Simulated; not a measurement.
C$_{2}$H$_{3}$FOSi

```xyz
8

C    -0.5092    1.7779    1.0674
C    -0.2082    0.8729    0.3297
Si    0.2013   -0.5061   -0.7848
O     0.0075   -1.9349   -0.0361
F     1.7145   -0.2993   -1.2313
H    -0.7724    2.5817    1.7170
H    -0.6358   -0.5272   -1.9919
H     0.2945   -2.0221    0.8742
```

Geometry: PBE0-D4/def2-TZVP.

All numbers below come from an electronic-structure code, RKS PBE0-D4/def2-TZVPP.

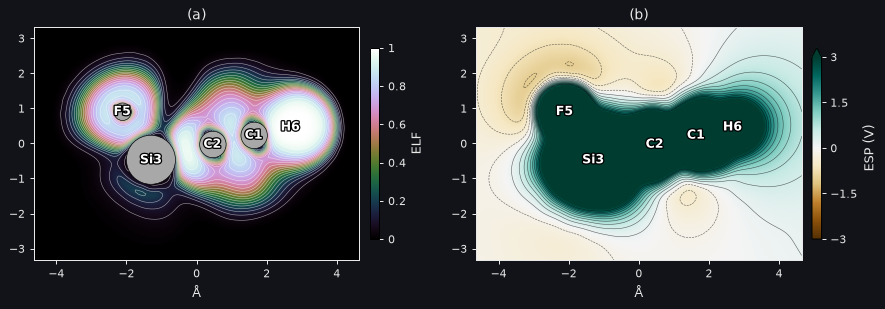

Figure 1. (a) ELF; (b) electrostatic potential on the plane of atoms C2, Si3 and F5. Grey discs cover the atomic cores in the ELF map.

**Interpret the plot.**

Atoms in the plane: C, Si, F and H.
C–C (1.21 Å): the ELF peaks at about 0.85 between the atoms (a multiple bond).
Si–F (1.59 Å): the ELF peaks at about 0.85 in the valence shell of F, 0.6 Å from its nucleus, and is about 0.45 at the midpoint.
C–Si (1.82 Å): the ELF peaks at about 0.95 between the atoms (a covalent bond).
C–H (1.07 Å): the ELF climbs to about 1 towards the hydrogen, as it does in any bond to H; an ordinary covalent bond to hydrogen.
The ELF also peaks beside F5, away from the bonds: lone-pair regions.
In this plane, outside the dense part of the molecule, the potential is most negative (−1.0 V) near F5.

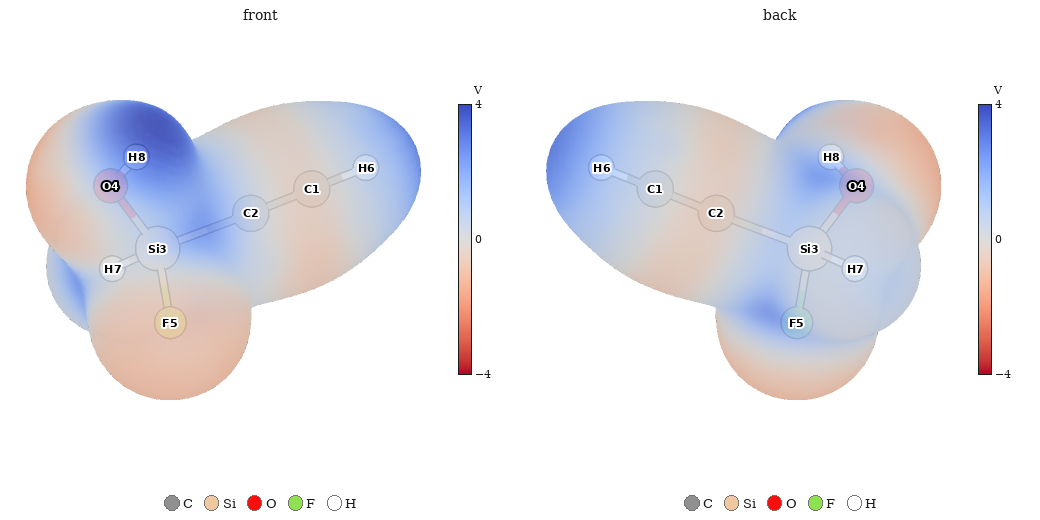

Figure 2. The molecular electrostatic potential painted on the density surface at 0.004 e/bohr³, seen from the front and from behind; red is negative and blue positive.

**Which sites attract a positive test charge, and which a negative one?**

A positive charge is drawn to the negative regions and a negative charge to the positive ones. The most negative region (about −1.2 V) lies over O4, the most positive (about +3.8 V) over H8. O4 is a likely acceptor of a hydrogen bond.

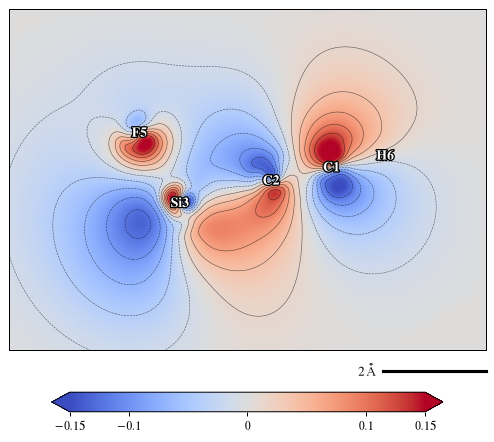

Figure 3. One frontier orbital on the plane of atoms C2, Si3 and F5 (values in Å⁻³ᐟ²; the overall sign is arbitrary).

**Which orbital is it: HOMO or LUMO?**

The LUMO, at −0.54 eV. By Hirshfeld shares it lies mainly on C1 (about 30 %), Si3 (about 25 %) and C2 (about 25 %).

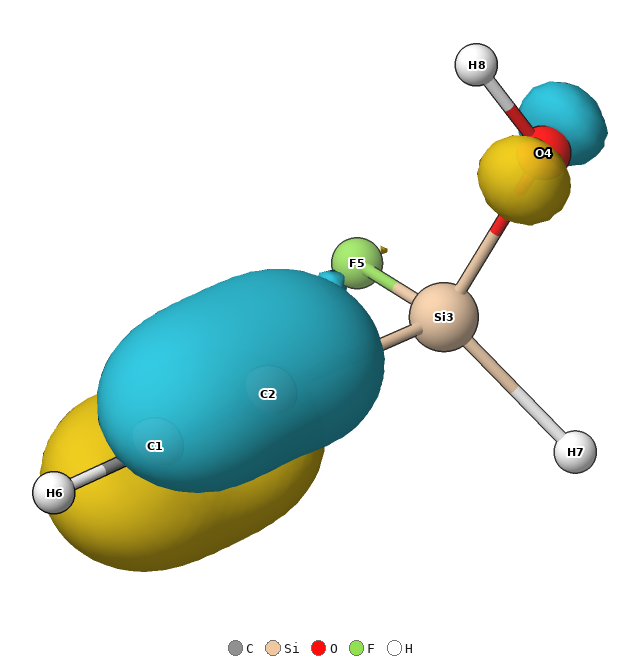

Figure 4. One frontier orbital at ±0.2 Å⁻³ᐟ² (yellow and cyan are the two phases), seen at an oblique angle.

**Which orbital is it: HOMO or LUMO?**

The HOMO, at −8.73 eV. It lies mainly on C1 (about 45 %) and C2 (about 40 %); π-bonding across C1–C2.

Cost: the PBE0-D4/def2-TZVPP single point behind this (8 atoms in its input) took 3.4 s of wall time on 2 threads of Arm Neoverse V1. Command: `dft run in.yaml --threads 2 --pin off --events-out ev --progress --plain --max-ram 4352MiB`. The host was shared with other jobs. The program was a development build.
